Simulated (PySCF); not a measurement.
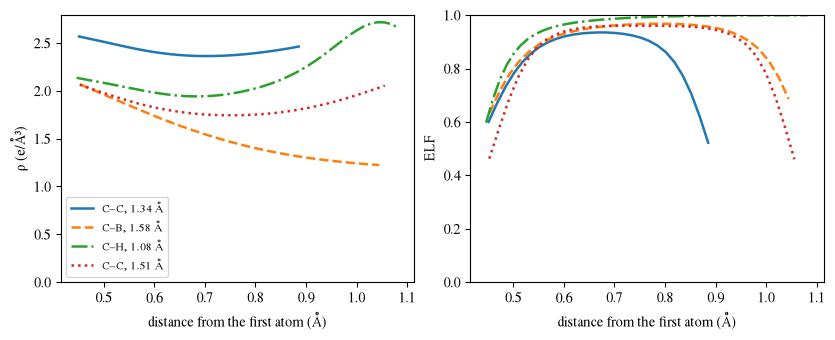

Figure 1: C$_{4}$H$_{5}$B (Borole). Electron density and electron localisation function along straight lines between neighbouring atoms. The curves leave out the atomic cores.

Geometry: PBE0-D3(BJ)/def2-TZVP.

Computed with PBE0/aug-cc-pVTZ, SCF density, gas phase (PySCF).

```xyz
10

B    -0.1099    1.2447    0.0497
C    -1.2702    0.2145   -0.2299
C    -0.6869   -0.9874   -0.2790
C     0.8038   -0.8950   -0.0668
C     1.1998    0.3680    0.1188
H    -0.2021    2.4260    0.1989
H    -2.3331    0.3709   -0.3573
H    -1.1820   -1.9391   -0.4480
H     1.4371   -1.7773   -0.0700
H     2.2286    0.6554    0.2910
```

Compare the contacts.

C–C (1.34 Å): ρ at the midpoint is about 2.4 e/Å³; the ELF peaks at about 0.95 between the atoms: a multiple bond.
C–B (1.58 Å): the density is about 1.4 e/Å³ at the midpoint; the ELF peaks at about 0.95 between the atoms (a shared electron pair).
C–H (1.08 Å): ρ is about 2 e/Å³ halfway; the ELF climbs to about 1 towards the hydrogen, as it does in any bond to H (an ordinary covalent bond to hydrogen).
C–C (1.51 Å): ρ at the midpoint is about 1.7 e/Å³; the ELF peaks at about 0.95 between the atoms (a covalent bond).

The TDDFT PBE0/aug-cc-pVTZ run behind this (10 atoms in its input) took 38 s of wall time on one thread of Intel Xeon Platinum 8488C, with a peak memory of 1 GiB. The host was shared with other jobs, which can slow a run.
